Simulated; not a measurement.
## Run report: BPH3F3, single-point calculation

The run: single-point calculation of BPH3F3, SMILES [BH3-][P+](F)(F)F. Method and program: CCSD(T)/def2-SVP, RHF.

The geometry comes from this level: PBE0-D4/def2-TZVP.

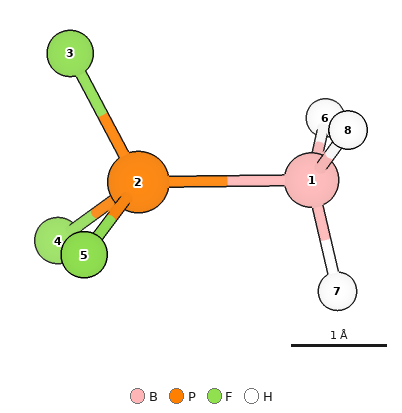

The structure as given in the input (ball-and-stick view, seen on its broad side; atoms are numbered from 1 in the order of the input). Bond lengths as drawn: B–H 1.21 Å, B–P 1.83 Å and F–P 1.54 Å.

### Input
```yaml
crystal:
  periodic: [false, false, false]
  atoms:
    - {symbol: B, position_ang: [-0.079940, 0.958130, 0.502960]}
    - {symbol: P, position_ang: [0.055250, -0.662160, -0.347680]}
    - {symbol: F, position_ang: [0.301370, -1.910790, 0.523410]}
    - {symbol: F, position_ang: [-1.155920, -1.141880, -1.173150]}
    - {symbol: F, position_ang: [1.178770, -0.833130, -1.390240]}
    - {symbol: H, position_ang: [-1.022770, 0.798330, 1.239980]}
    - {symbol: H, position_ang: [-0.266070, 1.727350, -0.408780]}
    - {symbol: H, position_ang: [0.989320, 1.064150, 1.053500]}
basis:
  gaussian:
    orbitals: def2-SVP
    fitting:
      mean_field: def2-universal-jkfit
      correlation: def2-SVP-rifit.json
correlation:
  method: ccsd_t
scf:
  omitted_lower_state_checks: [cluster_reference, increment]
```

Run on 1 thread of Intel Xeon @ 2.50GHz (Skylake/Cascade Lake), 16 GiB of memory available, shared host.

Launch command:
```bash
dft run run.yaml --threads 1 --pin off --max-ram 3480MiB --events-out events.jsonl --progress --plain --runs-dir runs
```

### Log
```
Functional definition: HF
  name "HF"
  exchange = exact_x
  correlation = 0
these checks for a lower state are left out or cut short: cluster_reference, increment
488 factors; integrals over basis functions are off by at most 2.7e-1 eV
296 factors; integrals over basis functions are off by at most 8.8e0 eV
mean field evaluation 1: about -18097.0400 eV, gradient 4.0e1 eV
mean field evaluation 2: about -18099.5661 eV, gradient 1.9e1 eV
mean field evaluation 4: about -18100.1871 eV, gradient 8.3e-1 eV
mean field -18100.19028107 eV, -665.1697240797 hartree, gradient 7.2e-7 eV, S^2 0.000000; 0 other end points of the search recorded, 0 dependent functions left out
9 core orbitals not correlated: weight in the atoms' cores, before any rotation towards them, 1.000 or more for the frozen orbitals, at most 0.000 for the correlated occupied ones
reference -18100.19028107 eV, -665.1697240797 hartree; 16, 16 occupied and 64, 64 virtual orbitals, 296 factors
second order -21.23712227 eV of doubles, -0.00000000 eV of singles
cycle   1  -21.45679075 eV  change   -2.2e-1 eV  update   1.0e-1
cycle   2  -21.92672131 eV  change   -4.7e-1 eV  update   2.8e-2
cycle   3  -22.04032731 eV  change   -1.1e-1 eV  update   1.4e-2
cycle   4  -22.03399971 eV  change    6.3e-3 eV  update   2.8e-3
cycle   5  -22.03215181 eV  change    1.8e-3 eV  update   1.1e-3
cycle   6  -22.03233239 eV  change   -1.8e-4 eV  update   2.8e-4
cycle   7  -22.03212314 eV  change    2.1e-4 eV  update   7.9e-5
cycle   8  -22.03207414 eV  change    4.9e-5 eV  update   2.0e-5
cycle   9  -22.03208669 eV  change   -1.3e-5 eV  update   6.2e-6
perturbative correction -0.43830890 eV, -0.0161075549 hartree
Total energy: -18122.66067666 eV, -665.9954958866 hartree
Checks for a lower state left out: cluster_reference, increment
```

### Results in brief

- outcome: converged
- total energy: −665.995496 hartree
- SCF energy: −665.169724 hartree
- MP2 energy: −665.950174 hartree
- CCSD energy: −665.979388 hartree
- correlation energy: −0.825772 hartree
- (T) correction: −0.016108 hartree
- basis functions: 89
- T1 diagnostic: 0.012
- SCF solution under orbital rotations: stable
- wall time: 6 s
- peak memory: 0.25 GiB
